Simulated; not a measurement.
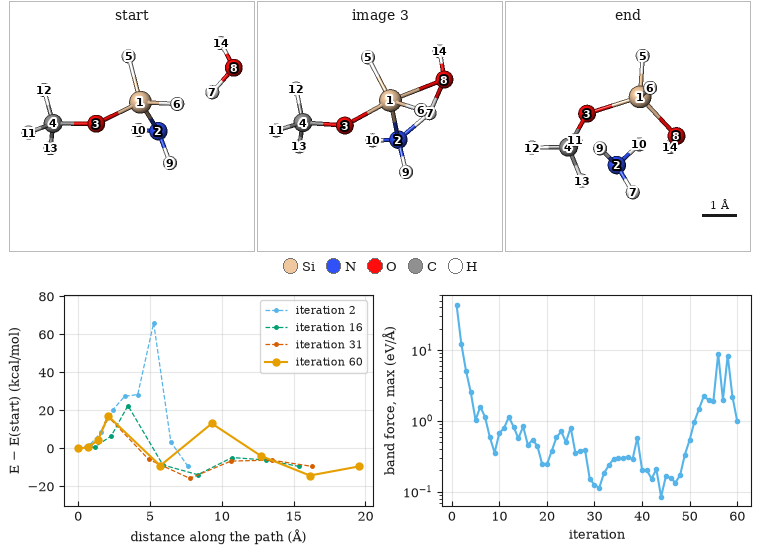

A nudged-elastic-band calculation for CH$_{9}$NO$_{2}$Si. Images are numbered from 0 (start) to 8 (end). The plot follows the band through its iterations. Style: ball-and-stick. Shown from a free direction.

The calculation used RKS PBE0-D4/6-31G*. Run with 7 movable images; climbing image; force threshold 0.03 eV/Å; iteration limit 60; starting path through a guess of the saddle point.

> Did the band converge, and can the barrier be trusted?

The result isn't final. The band hadn't converged when the run stopped after 60 iterations. The largest component of the band force went from 44 to 0.99 eV/Å. The barrier read from it is provisional: over the last two iterations the highest image moved from 26.9 kcal/mol to 17.1 kcal/mol. The first iteration put the highest image at 360.8 kcal/mol. Relative to the start the highest point is image 3 at +17.1 kcal/mol and the end lies at −9.5 kcal/mol, but the profile dips to −14.2 kcal/mol at image 7 on the way, so there may be more than one step; on an unconverged band the side maxima are provisional.

Cost: 31 min on 2 threads of Arm Neoverse N1 (shared host), peak memory 0.23 GiB.
